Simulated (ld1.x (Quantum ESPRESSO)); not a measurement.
**W: generating and testing a TM potential**

Task: generate the file, and judge it by its errors in other configurations, its logarithmic derivatives, its ghosts and its cutoff.

The numbers are computed with ld1.x (Quantum ESPRESSO) 7.5 (PBEsol, scalar-relativistic, spin-unpolarised reference atom).

## 1. Starting point

The settings as typed:

```
element                        : tungsten (W, Z = 74)
type                           : norm-conserving Troullier–Martins (Kleinman–Bylander form)
frozen core                    : [Kr] 4d10 4f14
valence charge                 : 14
reference configuration        : 5s2 5p6 5d4 6s1 6p0 (charge +1)
partial waves                  : 5p (bound): rc 1.56 bohr; 5d (bound): rc 1.40 bohr; 5s (bound): rc 1.26 bohr
occupied shells without a wave : 6s
local potential                : the s channel
core correction                : a·sin(br)/r model core inside 0.85 bohr
```

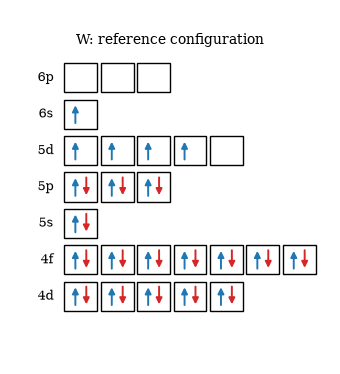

The outer shells as boxes. The arrows follow Hund's rule for the drawing; the calculation itself is spin-unpolarised.

An earlier all-electron run gives the scale for the radii.

All-electron outer shells of the reference configuration (PBEsol, scalar-relativistic, ld1.x):

```csv
shell,level (eV),outermost node (bohr),outermost maximum (bohr)
4d,-245.77,0.22,0.45
5s,-86.62,0.53,0.96
5p,-50.75,0.57,1.09
4f,-40.74,–,0.43
6s,-12.22,1.28,2.58
5d,-11.77,0.63,1.49
6p,-6.78,1.52,3.31
```

## 2. Generating the potential

W.in reads:

```
 &input
   title='W', zed=74., rel=1, dft='PBESOL', iswitch=3,
   config='[Xe] 4f14 5d4 6s1 6p0',
   nld=3, rlderiv=1.70, eminld=-8.0, emaxld=5.0, deld=0.04
 /
 &inputp
   pseudotype=2, tm=.true., lloc=0,
   nlcc=.true., rcore=0.85,
   file_pseudopw='W.UPF', file_wfcaegen='ae.wfc', file_wfcncgen='nc.wfc', file_beta='beta', file_chi='chi'
 /
3
5P  2  1   6.00   0.00  1.56  1.56  0.0
5D  3  2   4.00   0.00  1.40  1.40  0.0
5S  1  0   2.00   0.00  1.26  1.26  0.0
 &test
   configts(1)='5s2 5p6 5d4 6s1 6p0'
 /
```

Run with:

```
$ ld1.x < W.in > W.out
```

The output, W.out (without the banner and most projector matrices):

```text
     Program LD1 v.7.5
     --------------------------- All-electron run ----------------------------

     W
     scalar relativistic calculation

     atomic number is 74.00
     dft =PBESOL   lsd =0 sic =0 latt =0  beta=0.20 tr2=1.0E-14
     Exchange-correlation= PBESOL
                           (   1   4  10   8   0   0   0)
     mesh =1273 r(mesh) =  99.08072 a.u. xmin = -7.00 dx = 0.01250
     1 Ry =  13.60569312 eV, c = 137.03599908

     n l     nl                  e(Ry)          e(Ha)          e(eV)
     1 0     1S 1( 2.00)     -5106.6952     -2553.3476    -69480.1284
     2 0     2S 1( 2.00)      -881.8782      -440.9391    -11998.5645
     2 1     2P 1( 6.00)      -771.3434      -385.6717    -10494.6610
     3 0     3S 1( 2.00)      -203.5104      -101.7552     -2768.8995
     3 1     3P 1( 6.00)      -170.7840       -85.3920     -2323.6340
     4 0     4S 1( 2.00)       -42.3977       -21.1988      -576.8497
     4 1     4P 1( 6.00)       -31.6630       -15.8315      -430.7968
     3 2     3D 1(10.00)      -133.1437       -66.5719     -1811.5130
     5 0     5S 1( 2.00)        -6.3662        -3.1831       -86.6159
     5 1     5P 1( 6.00)        -3.7302        -1.8651       -50.7517
     4 2     4D 1(10.00)       -18.0639        -9.0319      -245.7713
     4 3     4F 1(14.00)        -2.9944        -1.4972       -40.7412
     5 2     5D 1( 4.00)        -0.8654        -0.4327       -11.7744
     6 0     6S 1( 1.00)        -0.8985        -0.4492       -12.2244
     6 1     6P 1( 0.00)        -0.4982        -0.2491        -6.7789

     final scf error:  7.4E-15 reached in  26 iterations

     Etot =  -32274.881712 Ry,  -16137.440856 Ha, -439122.136148 eV

     Ekin =   35566.384147 Ry,   17783.192074 Ha,  483905.308203 eV
     Encl =  -79776.956601 Ry,  -39888.478300 Ha,-1085420.789795 eV
     Eh   =   12571.193522 Ry,    6285.596761 Ha,  171039.801248 eV
     Exc  =    -635.502780 Ry,    -317.751390 Ha,   -8646.455805 eV

     normalization and overlap integrals

     s(1S/1S) =  1.000000  <r> =   0.0183  <r2> =    0.0005  r(max) =   0.0115
     s(2S/2S) =  1.000000  <r> =   0.0776  <r2> =    0.0071  r(max) =   0.0653
     s(2P/2P) =  1.000000  <r> =   0.0694  <r2> =    0.0059  r(max) =   0.0541
     s(3S/3S) =  1.000000  <r> =   0.2011  <r2> =    0.0462  r(max) =   0.1842
     s(3P/3P) =  1.000000  <r> =   0.2014  <r2> =    0.0470  r(max) =   0.1842
     s(4S/4S) =  1.000000  <r> =   0.4496  <r2> =    0.2282  r(max) =   0.4204
     s(4P/4P) =  1.000000  <r> =   0.4781  <r2> =    0.2601  r(max) =   0.4419
     s(3D/3D) =  1.000000  <r> =   0.1824  <r2> =    0.0390  r(max) =   0.1490
     s(5S/5S) =  1.000000  <r> =   1.0671  <r2> =    1.2799  r(max) =   0.9593
     s(5P/5P) =  1.000000  <r> =   1.2492  <r2> =    1.7705  r(max) =   1.0870
     s(4D/4D) =  1.000000  <r> =   0.5115  <r2> =    0.3032  r(max) =   0.4531
     s(4F/4F) =  1.000000  <r> =   0.6079  <r2> =    0.4646  r(max) =   0.4310
     s(5D/5D) =  1.000000  <r> =   1.9635  <r2> =    4.6029  r(max) =   1.4858
     s(6S/6S) =  1.000000  <r> =   2.9468  <r2> =    9.7924  r(max) =   2.5752
     s(6P/6P) =  1.000000  <r> =   3.8959  <r2> =   17.2207  r(max) =   3.3066

     ------------------------ End of All-electron run ------------------------

     --------------------- Generating NC pseudopotential ---------------------

      Generating local pot.: lloc=0, matching radius rcloc =   1.2600

      Computing core charge for nlcc:

       r > 0.86 : true rho core
       r < 0.86 : rho core = a sin(br)/r    a=  35.14  b=   3.09

      Integrated core pseudo-charge :  14.40

      Wfc   5P  rcut= 1.562  Using Troullier-Martins method

      Wfc   5D  rcut= 1.413  Using Troullier-Martins method

     ------------------- End of pseudopotential generation -------------------

     [... the all-electron block is printed once more ...]


     Computing logarithmic derivative in   1.69419
     Computing logarithmic derivative in   1.69419
     Computing the partial wave expansion
       no projector for channel:   0
     R is outside the sphere for l=    1 j= 0.00
     R is outside the sphere for l=    2 j= 0.00

     ---------------------- Testing the pseudopotential ----------------------

     W
     scalar relativistic calculation

     atomic number is 74.00   valence charge is 14.00
     dft =PBESOL   lsd =0 sic =0 latt =0  beta=0.20 tr2=1.0E-14
     mesh =1273 r(mesh) =  99.08072 xmin = -7.00 dx = 0.01250

     n l     nl             e AE (Ry)        e PS (Ry)    De AE-PS (Ry)
     1 0     5S   1( 2.00)       -6.36615       -6.36620        0.00005
     2 1     5P   1( 6.00)       -3.73018       -3.73020        0.00002
     3 2     5D   1( 4.00)       -0.86540       -0.86538       -0.00002
     2 0     6S   1( 1.00)       -0.89848       -0.91412        0.01564  !
     3 1     6P   1( 0.00)       -0.49824       -0.50102        0.00278

     eps = 5.5E-15  iter = 16

     Etot =  -32274.881712 Ry,  -16137.440856 Ha, -439122.136148 eV
     Etotps =  -167.991550 Ry,     -83.995775 Ha,   -2285.641476 eV

     Ekin =      41.021952 Ry,      20.510976 Ha,     558.132089 eV
     Encl =    -261.284176 Ry,    -130.642088 Ha,   -3554.952317 eV
     Ehrt =      99.966090 Ry,      49.983045 Ha,    1360.107944 eV
     Ecxc =     -50.857513 Ry,     -25.428756 Ha,    -691.951711 eV
     (Ecc =     -31.371897 Ry,     -15.685948 Ha,    -426.836399 eV)
     Epseu=       3.162097 Ry,       1.581048 Ha,      43.022518 eV

     ---------------------- End of pseudopotential test ----------------------
```

It took 2.9 s on 1 thread of Intel Xeon 6975P-C, shared host. (Generation and the later configuration tests together.)

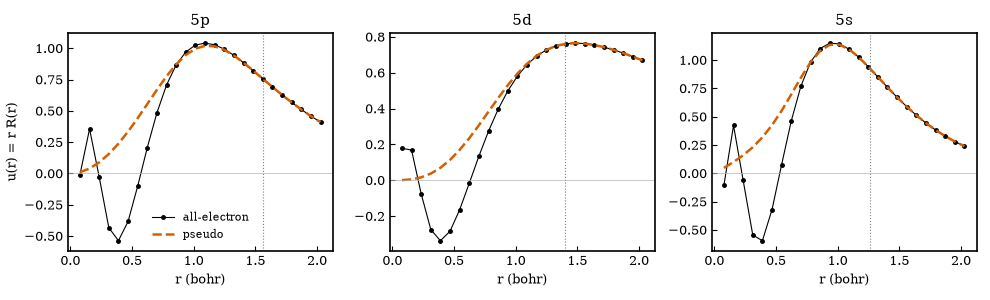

Bound waves of the atom and their pseudo partners (5p, 5d, 5s), with the matching radii dotted. The curves join 26 sampled radii, too few to resolve the innermost nodes.

(Part 1 of 2 ends here.)
